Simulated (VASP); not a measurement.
# Ag(110): what the settings do to the work function, part 2 of 5

Aim: find which settings matter for a slab model of Ag(110), and what they cost.

VASP 6.6.1, plane waves and PAW; the level of theory is named at each step.

So far, highest filled level below the vacuum (eV): step 2 (the base run) 4.22.

## Step 3: Another mesh, mesh points along a 3, k-mesh 3×3×1

Level of this step: PBEsol; plane waves and PAW (Ag) (VASP).

The mesh decides how well the Fermi level or the band edge is found.

INCAR

```
SYSTEM = Ag
PREC = Normal
ENCUT = 350
EDIFF = 1E-06
NELM = 120
ISMEAR = 1
SIGMA = 0.1
LREAL = .FALSE.
ALGO = Normal
GGA = PS
NBANDS = 47
LORBIT = 11
LWAVE = .FALSE.
LCHARG = .FALSE.
NCORE = 4
IDIPOL = 3
LDIPOL = .TRUE.
DIPOL = 0.5 0.5 0.5
LVHAR = .TRUE.
LVACPOTAV = .TRUE.
```

POSCAR

```
Ag
1.0
    4.0900000000      0.0000000000      0.0000000000
    0.0000000000      2.8920667351      0.0000000000
    0.0000000000      0.0000000000     26.6762002052
Ag
7
Direct
    0.0000000000      0.0000000000      0.3373793843
    0.5000000000      0.5000000000      0.3915862562
    0.0000000000      0.0000000000      0.4457931281
    0.5000000000      0.5000000000      0.5000000000
    0.0000000000      0.0000000000      0.5542068719
    0.5000000000      0.5000000000      0.6084137438
    0.0000000000      0.0000000000      0.6626206157
```

KPOINTS

```
Automatic mesh
0
Gamma
3 3 1
0 0 0
```

Potentials, in the order of the species: Ag (PBE family, release 64).

Command:

```
$ mpirun -np 4 vasp_std
```

Output:

```text
[banner, memory and clock lines left out]
running    4 mpi-ranks, on    1 nodes
 distrk:  each k-point on    4 cores,    1 groups
 distr:  one band on    4 cores,    1 groups

 POSCAR found type information on POSCAR Ag
 POSCAR found :  1 types and       7 ions
 [... a notice as in an earlier step ...]

 LDA part: xc-table for (Slater+PW92), standard interpolation
 POSCAR, INCAR and KPOINTS ok, starting setup
 FFT: planning ... GRIDC
 FFT: planning ... GRID_SOFT
 FFT: planning ... GRID
 WAVECAR not read
 entering main loop
       N       E                     dE             d eps       ncg     rms          rms(c)
DAV:   1     0.413408124391E+03    0.41341E+03   -0.29079E+04   376   0.104E+03
DAV:   2    -0.870066872094E+01   -0.42211E+03   -0.40266E+03   428   0.261E+02
DAV:   3    -0.237802335680E+02   -0.15080E+02   -0.14859E+02   425   0.500E+01
DAV:   4    -0.239920159835E+02   -0.21178E+00   -0.21168E+00   458   0.613E+00
DAV:   5    -0.239958443309E+02   -0.38283E-02   -0.38282E-02   457   0.791E-01    0.126E+01
DAV:   6    -0.219345008557E+02    0.20613E+01   -0.76120E+00   404   0.173E+01    0.766E+00
DAV:   7    -0.218527338540E+02    0.81767E-01   -0.21195E-01   405   0.304E+00    0.410E+00
DAV:   8    -0.218281157260E+02    0.24618E-01   -0.40438E-02   411   0.245E+00    0.544E-01
DAV:   9    -0.218269153471E+02    0.12004E-02   -0.54586E-03   413   0.980E-01    0.175E-01
DAV:  10    -0.218268349318E+02    0.80415E-04   -0.18741E-03   397   0.398E-01    0.529E-02
DAV:  11    -0.218267783182E+02    0.56614E-04   -0.29177E-04   421   0.208E-01    0.344E-02
DAV:  12    -0.218267227534E+02    0.55565E-04   -0.19181E-04   412   0.615E-02    0.190E-02
DAV:  13    -0.218268034886E+02   -0.80735E-04   -0.41711E-05   383   0.738E-02    0.163E-02
DAV:  14    -0.218269553348E+02   -0.15185E-03   -0.70900E-05   391   0.576E-02    0.572E-03
DAV:  15    -0.218270738534E+02   -0.11852E-03   -0.10153E-05   383   0.127E-02    0.344E-03
DAV:  16    -0.218271417767E+02   -0.67923E-04   -0.32012E-06   270   0.798E-03    0.227E-03
DAV:  17    -0.218271937711E+02   -0.51994E-04   -0.40799E-06   287   0.783E-03    0.125E-03
DAV:  18    -0.218272066794E+02   -0.12908E-04   -0.85907E-07   269   0.494E-03    0.568E-04
DAV:  19    -0.218272113223E+02   -0.46430E-05   -0.29178E-07   269   0.294E-03    0.379E-04
DAV:  20    -0.218272156472E+02   -0.43248E-05   -0.11831E-07   247   0.146E-03    0.306E-04
DAV:  21    -0.218272193508E+02   -0.37036E-05   -0.10232E-07   276   0.830E-04    0.253E-04
DAV:  22    -0.218272208214E+02   -0.14706E-05   -0.33266E-08   260   0.114E-03    0.821E-05
DAV:  23    -0.218272212750E+02   -0.45362E-06   -0.87756E-09   239   0.351E-04
 [... a notice as in an earlier step ...]

   1 F= -.21827221E+02 E0= -.21823940E+02  d E =-.984250E-02
```

The job ended after 17 s (4 MPI ranks of AMD EPYC 7571, shared host; peak memory 0.4 GiB; 61 s of CPU time).

From OUTCAR (step 3):

```text
The static configuration has the point symmetry D_2h.

 Found      4 irreducible k-points:

   k-points           NKPTS =      4   k-points in BZ     NKDIM =      4   number of bands    NBANDS=     47

   NELECT =      77.0000    total number of electrons

 E-fermi :   0.5192

 k-point     1 :       0.0000    0.0000    0.0000
  band No.  band energies     occupation
    ...
     35      -2.4290      2.00000
     36      -2.2661      2.00000
     37      -2.2204      2.00000
     38      -2.2013      2.00000
     39      -0.8391      2.00000
     40       0.9649     -0.00000
     41       2.7065      0.00000
     42       2.8955      0.00000
     43       4.3625      0.00000
     44       4.4116      0.00000
    ...

 k-point     2 :       0.3333    0.0000    0.0000
  band No.  band energies     occupation
    ...
     37      -2.3138      2.00000
     38      -2.1454      2.00000
     39      -1.0638      2.00000
     40      -0.3577      2.00000
     41       0.3500      2.03778
     42       1.3806     -0.00000
     43       1.9357     -0.00000
     44       2.6878      0.00000
     45       4.9722      0.00000
     46       5.4068      0.00000
    ...

  Total       -4.7491356     -6.0033406     -4.3827435      0.0000000      0.0000000      0.0000000
  in kB      -24.1140169    -30.4823175    -22.2536396      0.0000000      0.0000000      0.0000000
  external PRESSURE =     -25.6166580 kB  Pullay stress =       0.0000000 kB

 POSITION                                       TOTAL-FORCE (eV/Angst)
 -----------------------------------------------------------------------------------
      0.00000      0.00000      9.00000         0.000000      0.000000      0.699091
      2.04500      1.44603     10.44603         0.000000      0.000000     -0.300163
      0.00000      0.00000     11.89207         0.000000      0.000000     -0.235768
      2.04500      1.44603     13.33810         0.000000      0.000000      0.000000
      0.00000      0.00000     14.78413         0.000000      0.000000      0.235768
      2.04500      1.44603     16.23017         0.000000      0.000000      0.300163
      0.00000      0.00000     17.67620         0.000000      0.000000     -0.699091
 -----------------------------------------------------------------------------------
    total drift:                               -0.000000      0.000000      0.000000

  FREE ENERGIE OF THE ION-ELECTRON SYSTEM (eV)
  ---------------------------------------------------
  free  energy   TOTEN  =       -21.8272212750 eV

  energy  without entropy=      -21.8173787718  energy(sigma->0) =      -21.82394044

 vacuum level on the upper side and lower side of the slab         4.690         4.690

 total charge
# of ion       s       p       d       tot
------------------------------------------
    1        0.398   0.180   9.201   9.779
    2        0.420   0.282   9.132   9.833
    3        0.417   0.292   9.146   9.854
    4        0.409   0.297   9.148   9.853
    5        0.417   0.292   9.146   9.854
    6        0.420   0.282   9.132   9.833
    7        0.398   0.180   9.201   9.779
--------------------------------------------------
tot          2.879   1.803  64.105  68.786

[... 7 parts as in an earlier step ...]

[... 4 further parts left out ...]
```

This step gave:

| Item | Value |
| --- | --- |
| electronic cycles | 23 |
| free energy (TOTEN) | -21.83 eV |
| energy at zero smearing | -21.82 eV |
| Fermi energy | 0.5192 eV |
| vacuum levels | 4.69, 4.69 eV |
| work functions of the upper and lower face | 4.171, 4.171 eV |
| highest filled level below the vacuum | 4.171 eV |

Force by atom:

| atom | x (eV/Å) | y (eV/Å) | z (eV/Å) | size |
| --- | --- | --- | --- | --- |
| Ag1 | 0.000 | 0.000 | 0.699 | 0.699 |
| Ag2 | 0.000 | 0.000 | -0.300 | 0.300 |
| Ag3 | 0.000 | 0.000 | -0.236 | 0.236 |
| Ag4 | 0.000 | 0.000 | 0.000 | 0.000 |
| Ag5 | 0.000 | 0.000 | 0.236 | 0.236 |
| Ag6 | 0.000 | 0.000 | 0.300 | 0.300 |
| Ag7 | 0.000 | 0.000 | -0.699 | 0.699 |

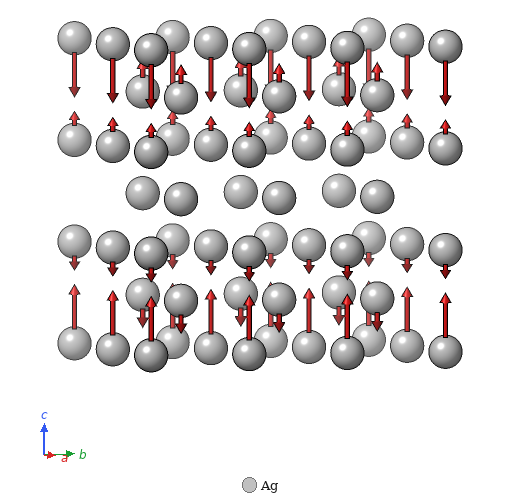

Force as arrows, the longest 0.699 eV/Å. 2×3×1 cells are drawn. Some periodic images of atoms are drawn too.

Against the base run its depth below the vacuum changes by -0.05 eV and the energy by -64.2 meV an atom.

## Step 4: Another mesh, mesh points along a 3, k-mesh 3×6×1

INCAR, as its differences from that of step 3:

```diff
@@ -14,3 +14,4 @@
 LCHARG = .FALSE.
-NCORE = 4
+KPAR = 2
+NCORE = 2
 IDIPOL = 3
```

POSCAR is that of step 3.

KPOINTS

```
Automatic mesh
0
Gamma
3 6 1
0 0 0
```

Command:

```
$ mpirun -np 4 vasp_std
```

Output:

```text
[banner, memory and clock lines left out]
running    4 mpi-ranks, on    1 nodes
[...]
[... a notice as in an earlier step ...]

 LDA part: xc-table for (Slater+PW92), standard interpolation
 POSCAR, INCAR and KPOINTS ok, starting setup
[...]
entering main loop
       N       E                     dE             d eps       ncg     rms          rms(c)
DAV:   1     0.401396194844E+03    0.40140E+03   -0.28966E+04   768   0.103E+03
DAV:   2    -0.882256464072E+01   -0.41022E+03   -0.39021E+03   877   0.258E+02
DAV:   3    -0.230913978359E+02   -0.14269E+02   -0.14003E+02   843   0.492E+01
DAV:   4    -0.232794714418E+02   -0.18807E+00   -0.18794E+00   923   0.586E+00
[...]
DAV:  21    -0.211204256110E+02   -0.20248E-05   -0.33069E-08   477   0.467E-04    0.987E-05
DAV:  22    -0.211204269676E+02   -0.13566E-05   -0.29776E-08   484   0.371E-04    0.748E-05
DAV:  23    -0.211204274014E+02   -0.43381E-06   -0.64972E-09   455   0.201E-04
 [... a notice as in an earlier step ...]

   1 F= -.21120427E+02 E0= -.21116475E+02  d E =-.118587E-01
```

Elapsed: 28 s, on 4 MPI ranks; peak memory 0.59 GiB; 1.8 min of CPU time.

OUTCAR, selected parts (step 4):

```text
  Total       -3.1033199     -5.8378222     -3.5835066      0.0000000      0.0000000      0.0000000
  in kB      -15.7572904    -29.6418880    -18.1954670      0.0000000      0.0000000      0.0000000
  external PRESSURE =     -21.1982151 kB  Pullay stress =       0.0000000 kB

 POSITION                                       TOTAL-FORCE (eV/Angst)
 -----------------------------------------------------------------------------------
      0.00000      0.00000      9.00000         0.000000     -0.000000      0.416720
      2.04500      1.44603     10.44603         0.000000      0.000000     -0.123615
      0.00000      0.00000     11.89207         0.000000     -0.000000     -0.017893
      2.04500      1.44603     13.33810         0.000000      0.000000      0.000000
      0.00000      0.00000     14.78413         0.000000      0.000000      0.017893
      2.04500      1.44603     16.23017         0.000000      0.000000      0.123615
      0.00000      0.00000     17.67620         0.000000      0.000000     -0.416720
 -----------------------------------------------------------------------------------
    total drift:                               -0.000000      0.000000      0.000000

  FREE ENERGIE OF THE ION-ELECTRON SYSTEM (eV)
  ---------------------------------------------------
  free  energy   TOTEN  =       -21.1204274014 eV

  energy  without entropy=      -21.1085687431  energy(sigma->0) =      -21.11647452

[... 1 part as in an earlier step ...]

[... 2 further parts left out ...]
[key lines of the parts left out:]
E-fermi :   0.4620
```

Against the base run its depth below the vacuum changes by +0.06 eV and the energy by +36.8 meV an atom.

## Step 5: Another mesh, mesh points along a 9, k-mesh 9×12×1

INCAR, as its differences from that of step 4:

```diff
@@ -14,4 +14,3 @@
 LCHARG = .FALSE.
-KPAR = 2
-NCORE = 2
+KPAR = 4
 IDIPOL = 3
```

POSCAR is that of step 4.

KPOINTS

```
Automatic mesh
0
Gamma
9 12 1
0 0 0
```

Command:

```
$ mpirun -np 4 vasp_std
```

Output:

```text
[banner, memory and clock lines left out]
running    4 mpi-ranks, on    1 nodes
[...]
[... a notice as in an earlier step ...]

 LDA part: xc-table for (Slater+PW92), standard interpolation
 POSCAR, INCAR and KPOINTS ok, starting setup
[...]
entering main loop
       N       E                     dE             d eps       ncg     rms          rms(c)
DAV:   1     0.401469636281E+03    0.40147E+03   -0.28999E+04  3354   0.103E+03
DAV:   2    -0.916501634425E+01   -0.41063E+03   -0.38825E+03  3788   0.258E+02
DAV:   3    -0.232635125503E+02   -0.14098E+02   -0.13854E+02  3668   0.488E+01
DAV:   4    -0.234660396539E+02   -0.20253E+00   -0.20237E+00  3972   0.598E+00
[...]
DAV:  21    -0.213427371570E+02   -0.20394E-05   -0.30852E-08  2152   0.758E-04    0.175E-04
DAV:  22    -0.213427392819E+02   -0.21249E-05   -0.48891E-08  2186   0.474E-04    0.707E-05
DAV:  23    -0.213427397481E+02   -0.46618E-06   -0.74643E-09  2110   0.209E-04
 [... a notice as in an earlier step ...]

   1 F= -.21342740E+02 E0= -.21342220E+02  d E =-.156052E-02
```

Wall time 1.8 min (4 MPI ranks); peak memory 1.2 GiB; 7.1 min of CPU time.

From OUTCAR (step 5):

```text
  Total       -5.0074048     -4.7317653     -3.4619337      0.0000000      0.0000000      0.0000000
  in kB      -25.4253943    -24.0258186    -17.5781733      0.0000000      0.0000000      0.0000000
  external PRESSURE =     -22.3431287 kB  Pullay stress =       0.0000000 kB

 POSITION                                       TOTAL-FORCE (eV/Angst)
 -----------------------------------------------------------------------------------
      0.00000      0.00000      9.00000         0.000000      0.000000      0.480768
      2.04500      1.44603     10.44603         0.000000      0.000000     -0.238752
      0.00000      0.00000     11.89207         0.000000      0.000000     -0.022043
      2.04500      1.44603     13.33810         0.000000      0.000000     -0.000000
      0.00000      0.00000     14.78413         0.000000      0.000000      0.022043
      2.04500      1.44603     16.23017         0.000000      0.000000      0.238752
      0.00000      0.00000     17.67620         0.000000      0.000000     -0.480768
 -----------------------------------------------------------------------------------
    total drift:                                0.000000      0.000000      0.000000

  FREE ENERGIE OF THE ION-ELECTRON SYSTEM (eV)
  ---------------------------------------------------
  free  energy   TOTEN  =       -21.3427397481 eV

  energy  without entropy=      -21.3411792278  energy(sigma->0) =      -21.34221957

[... 1 part as in an earlier step ...]

[... 2 further parts left out ...]
[key lines of the parts left out:]
E-fermi :   0.4656
```

Against the base run its depth below the vacuum changes by +0.04 eV and the energy by +4.6 meV an atom.

## Step 6: Side by side

Times are for 4 MPI ranks of AMD EPYC 7571, shared host. The runs compared:

```
no.  mesh points along a  highest filled level below the vacuum (eV)  energy at zero smearing (eV)     time  memory (GiB)
  1                    3                                       4.171                        -21.82     17 s           0.4
  2                    3                                       4.287                        -21.12     28 s          0.59
  3                    9                                       4.259                        -21.34  1.8 min           1.2
```

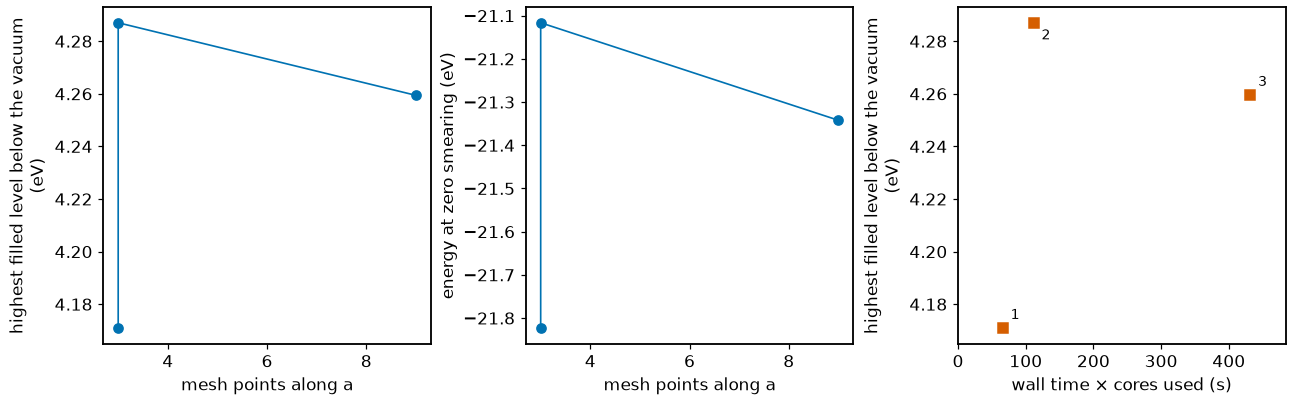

The series as plots; the last panel sets the first result against cost, with the runs numbered as in the table.

(Continued in part 3 of 5.)

[Lines on the potential files, build, host, timing and source positions are cut from VASP's logs without a mark.]

[Logs are printed without paths, hosts, clocks, repeated set-up lines and the standing remarks that a program may print on its own settings, such as how far it seeks lower states.]

[Hosts, paths, dates, database ids (printed as entryN), source tags and the programs' standing remarks are cut or masked in the printed files.]

[Runs that stopped without an error message from VASP are left out.]

[In band tables of VASP the shares of atoms and orbitals are scaled to a sum of 1 inside the atoms' spheres.]
